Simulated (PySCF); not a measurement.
# Run report: SiCl (charge +1), geometry relaxation

System: SiCl, charge +1.
Method: HF/6-31G*, RHF (PySCF 2.14.0).

The atoms were displaced at random from an optimised geometry. The geometry is that of the parent species in another charge or spin state.

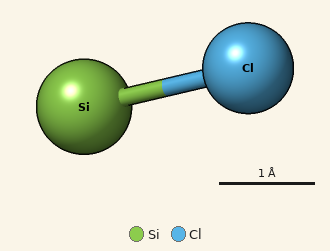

Figure 1. The input geometry (ball-and-stick view, seen at a tilt). Bond lengths as drawn: Cl–Si 2.07 Å.

Input (input.py)
```python
from pyscf import gto, scf, symm
from pyscf.hessian import thermo
from pyscf.geomopt.geometric_solver import kernel as optimise

system = gto.M(
    atom='mol.xyz',
    charge=1,
    basis='6-31g*',
    spin=0,
    verbose=3,
    max_memory=1860,
)

mf = scf.RHF(system)
mf.conv_tol = 1e-10
mf = mf.newton()
converged, mol_eq = optimise(mf, maxsteps=80)
print('converged:', converged)
print(mol_eq.tostring())

mf.reset(mol_eq)
system = mol_eq
mf.kernel()
e_final = mf.e_tot
print('E = %.10f Eh' % e_final)
hess = mf.Hessian().kernel()
modes = thermo.harmonic_analysis(system, hess)
thermo.dump_normal_mode(system, modes)
symm.geom.TOLERANCE = 1e-3  # for the symmetry number
th = thermo.thermo(mf, modes['freq_au'], 298.15, 101325)
thermo.dump_thermo(system, th)
```

File mol.xyz
```
2

Si     0.870481    -0.312815     0.474621
Cl    -0.874337     0.248759    -0.483497
```

Launched with:
```bash
OMP_NUM_THREADS=1 python input.py
```

The program's output
```
[file] SyntaxWarning: invalid escape sequence '\W'
  S = {(paw_set(r)[0], bool(re.search(r"spin_orbit\W+true|paw_fr", str((r.get("files") or {}).get("input") or "")) or re.search("(?i)spin.orbit\W+(value\W+)?(true|yes)|value\W+spin-orbit", json.dumps(r.get("inputs"), default=str)))) for r in records}

#|     Arguments passed to driver run_optimizer():      |#
customengine              <pyscf.geomopt.geometric_solver.PySCFEngine object>
maxiter                   80
----------------------------------------------------------
Custom engine selected.
Bonds will be generated from interatomic distances less than 1.20 times sum of covalent radii
6 internal coordinates being used (instead of 6 Cartesians)
Internal coordinate system (atoms numbered from 1):
Distance 1-2
Translation-X 1-2
Translation-Y 1-2
Translation-Z 1-2
Rotation-A 1-2
Rotation-B 1-2
Rotation-C 1-2
<class 'geometric.internal.Distance'> : 1
<class 'geometric.internal.TranslationX'> : 1
<class 'geometric.internal.TranslationY'> : 1
<class 'geometric.internal.TranslationZ'> : 1
<class 'geometric.internal.RotationA'> : 1
<class 'geometric.internal.RotationB'> : 1
<class 'geometric.internal.RotationC'> : 1
> ===== Optimization Info: ====
> Job type: Energy minimization
> Maximum number of optimization cycles: 80
> Initial / maximum trust radius (Angstrom): 0.100 / 0.300
> Convergence Criteria:
> Will converge when all 5 criteria are reached:
>  |Delta-E| < 1.00e-06
>  RMS-Grad  < 3.00e-04
>  Max-Grad  < 4.50e-04
>  RMS-Disp  < 1.20e-03
>  Max-Disp  < 1.80e-03
> === End Optimization Info ===

Geometry optimization cycle 1
Cartesian coordinates (Angstrom)
 Atom        New coordinates             dX        dY        dZ
  Si   0.870481  -0.312815   0.474621    0.000000  0.000000  0.000000
  Cl  -0.874337   0.248759  -0.483497    0.000000  0.000000  0.000000

WARN: Mole.unit (angstrom) is changed to Bohr

converged SCF energy = -748.113512639355
--------------- SecondOrderRHF_Scanner gradients ---------------
         x                y                z
0 Si     0.0405363018    -0.0130467093     0.0222593763
1 Cl    -0.0405363018     0.0130467093    -0.0222593763
----------------------------------------------
cycle 1: E = -748.113512639  dE = -748.114  norm(grad) = 0.0679542
Step    0 : Gradient = 4.805e-02/4.805e-02 (rms/max) Energy = -748.1135126394
Hessian Eigenvalues: 5.00000e-02 5.00000e-02 5.00000e-02 ... 5.00000e-02 5.00000e-02 2.78141e-01

Geometry optimization cycle 2
Cartesian coordinates (Angstrom)
 Atom        New coordinates             dX        dY        dZ
  Si   0.831920  -0.300404   0.453446   -0.038561  0.012411 -0.021175
  Cl  -0.835776   0.236348  -0.462322    0.038561 -0.012411  0.021175
converged SCF energy = -748.118974435688
--------------- SecondOrderRHF_Scanner gradients ---------------
         x                y                z
0 Si     0.0106110443    -0.0034151909     0.0058267582
1 Cl    -0.0106110443     0.0034151909    -0.0058267582
----------------------------------------------
cycle 2: E = -748.118974436  dE = -0.0054618  norm(grad) = 0.0177881
Step    1 : Displace = 4.571e-02/4.571e-02 (rms/max) Trust = 1.000e-01 (=) Grad = 1.258e-02/1.258e-02 (rms/max) E (change) = -748.1189744357 (-5.462e-03) Quality = 1.316
Hessian Eigenvalues: 5.00000e-02 5.00000e-02 5.00000e-02 ... 5.00000e-02 5.00000e-02 2.05333e-01

Geometry optimization cycle 3
Cartesian coordinates (Angstrom)
 Atom        New coordinates             dX        dY        dZ
  Si   0.818247  -0.296003   0.445938   -0.013673  0.004401 -0.007508
  Cl  -0.822103   0.231947  -0.454814    0.013673 -0.004401  0.007508
converged SCF energy = -748.119244724359
--------------- SecondOrderRHF_Scanner gradients ---------------
         x                y                z
0 Si    -0.0035196348     0.0011328032    -0.0019327090
1 Cl     0.0035196348    -0.0011328032     0.0019327090
----------------------------------------------
cycle 3: E = -748.119244724  dE = -0.000270289  norm(grad) = 0.00590024
Step    2 : Displace = 1.621e-02/1.621e-02 (rms/max) Trust = 1.414e-01 (+) Grad = 4.172e-03/4.172e-03 (rms/max) E (change) = -748.1192447244 (-2.703e-04) Quality = 0.702
Hessian Eigenvalues: 5.00000e-02 5.00000e-02 5.00000e-02 ... 5.00000e-02 5.00000e-02 2.73442e-01

Geometry optimization cycle 4
Cartesian coordinates (Angstrom)
 Atom        New coordinates             dX        dY        dZ
  Si   0.821652  -0.297099   0.447808    0.003406 -0.001096  0.001870
  Cl  -0.825508   0.233043  -0.456684   -0.003406  0.001096 -0.001870
converged SCF energy = -748.119274532616
--------------- SecondOrderRHF_Scanner gradients ---------------
         x                y                z
0 Si     0.0002003667    -0.0000644885     0.0001100257
1 Cl    -0.0002003667     0.0000644885    -0.0001100257
----------------------------------------------
cycle 4: E = -748.119274533  dE = -2.98083e-05  norm(grad) = 0.000335891
Step    3 : Displace = 4.037e-03/4.037e-03 (rms/max) Trust = 1.414e-01 (=) Grad = 2.375e-04/2.375e-04 (rms/max) E (change) = -748.1192745326 (-2.981e-05) Quality = 0.937
Hessian Eigenvalues: 5.00000e-02 5.00000e-02 5.00000e-02 ... 5.00000e-02 5.00000e-02 2.89008e-01

Geometry optimization cycle 5
Cartesian coordinates (Angstrom)
 Atom        New coordinates             dX        dY        dZ
  Si   0.821469  -0.297040   0.447707   -0.000183  0.000059 -0.000101
  Cl  -0.825325   0.232984  -0.456583    0.000183 -0.000059  0.000101
converged SCF energy = -748.119274631964
--------------- SecondOrderRHF_Scanner gradients ---------------
         x                y                z
0 Si     0.0000035115    -0.0000011302     0.0000019283
1 Cl    -0.0000035115     0.0000011302    -0.0000019283
----------------------------------------------
cycle 5: E = -748.119274632  dE = -9.93472e-08  norm(grad) = 5.88665e-06
```

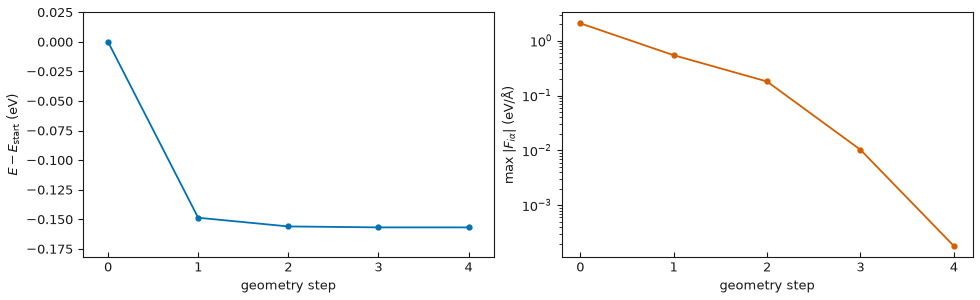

Figure 2. Progress of the relaxation, step by step (steps are counted from 0).

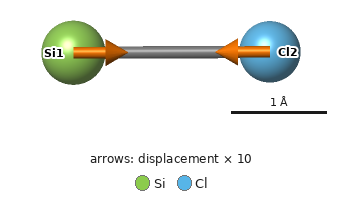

Figure 3. The starting structure with the displacements as orange arrows, magnified 10 times (ball-and-stick view, seen at a tilt). The two geometries are laid on each other by the best rigid fit. The largest moves after the best rigid fit, 0.058 Å, are those of Si1 and Cl2. By element the largest moves are Si 0.058 Å, Cl 0.058 Å. Distances before and after: Si1–Cl2 2.068 → 1.952 Å. The energy falls by 0.157 eV in 4 geometry steps. The largest force component goes from 2.1 to 0.00018 eV/Å. (Atoms are counted from 1 in the order of the input.)

```
Step    4 : Displace = 2.174e-04/2.174e-04 (rms/max) Trust = 2.000e-01 (+) Grad = 4.162e-06/4.162e-06 (rms/max) E (change) = -748.1192746320 (-9.935e-08) Quality = 1.018
Hessian Eigenvalues: 5.00000e-02 5.00000e-02 5.00000e-02 ... 5.00000e-02 5.00000e-02 2.89008e-01
Converged! =D

converged: True
Si          0.82146895       -0.29704035        0.44770740
Cl         -0.82532495        0.23298435       -0.45658340
converged SCF energy = -748.119274631964
E = -748.1192746320 Eh
Mode                                 0
Irrep
Freq [cm^-1]                      692.3262
Reduced mass [au]                  30.9251
Force const [Dyne/A]                8.7334
Char temp [K]                     996.1033
Normal mode                   x     y     z
       0  Si                 0.12 -0.04  0.07
       1  Cl                -0.09  0.03 -0.05
temperature 298.1500 [K]
pressure 101325.00 [Pa]
Rotational constants [GHz] inf 8.46343 8.46343
Symmetry number 1
Zero-point energy (ZPE) 0.00158 [Eh]   4141.031 [J/mol]
                           tot       elec      trans        rot        vib
Entropy [J/mol/K]       225.020      0.000    160.523     63.178      1.319
Cv [J/mol/K]             24.317      0.000     12.472      8.314      3.531
Cp [J/mol/K]             32.632      0.000     20.786      8.314      3.531
Internal energy [J/mol]                      3718.434   2478.956   4445.006
Internal energy [Eh]   -748.11522  -748.11927
Enthalpy [J/mol]                             6197.391   2478.956   4445.006
Enthalpy [Eh]          -748.11428
Gibbs free energy [J/mol]                  -41662.594 -16357.526   4051.676
Gibbs free energy [Eh] -748.13983
```

Trajectory as extended XYZ (Å, eV, eV/Å), 5 frames, from step=0 to step=4
```
2
Properties=species:S:1:pos:R:3:forces:R:3 step=0 energy=-20357.20575
Si    0.8705   -0.3128    0.4746   -2.0845   0.6709  -1.1446
Cl   -0.8743    0.2488   -0.4835    2.0845  -0.6709   1.1446
2
Properties=species:S:1:pos:R:3:forces:R:3 step=1 energy=-20357.35437
Si    0.8319   -0.3004    0.4534   -0.5456   0.1756  -0.2996
Cl   -0.8358    0.2363   -0.4623    0.5456  -0.1756   0.2996
2
Properties=species:S:1:pos:R:3:forces:R:3 step=2 energy=-20357.36173
Si    0.8182   -0.2960    0.4459    0.1810  -0.0583   0.0994
Cl   -0.8221    0.2319   -0.4548   -0.1810   0.0583  -0.0994
2
Properties=species:S:1:pos:R:3:forces:R:3 step=3 energy=-20357.36254
Si    0.8217   -0.2971    0.4478   -0.0103   0.0033  -0.0057
Cl   -0.8255    0.2330   -0.4567    0.0103  -0.0033   0.0057
2
Properties=species:S:1:pos:R:3:forces:R:3 step=4 energy=-20357.36254
Si    0.8215   -0.2970    0.4477   -0.0002   0.0001  -0.0001
Cl   -0.8253    0.2330   -0.4566    0.0002  -0.0001   0.0001
```

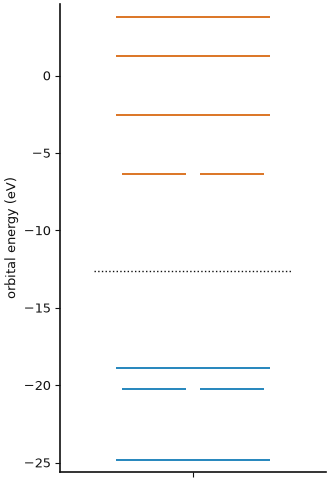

Figure 4. Orbital energies near the frontier; the dotted line parts filled from empty levels, and levels within 0.02 eV of each other stand side by side. Highest filled −18.90 eV, lowest empty −6.38 eV, 12.52 eV apart.

Summary

- outcome: converged
- total energy: −748.119275 hartree
- basis functions: 36
- HOMO: −18.90 eV
- LUMO: −6.38 eV
- zero-point energy: 0.001577 hartree
- wavenumbers, lowest and highest: 692 cm⁻¹
- hardware: 1 thread of Arm Neoverse V1, 112 GiB of memory available, shared host
- wall time: 12 s
- peak memory: 0.14 GiB

Notes

Further notes kept with the run: dipole of an ion depends on the origin.
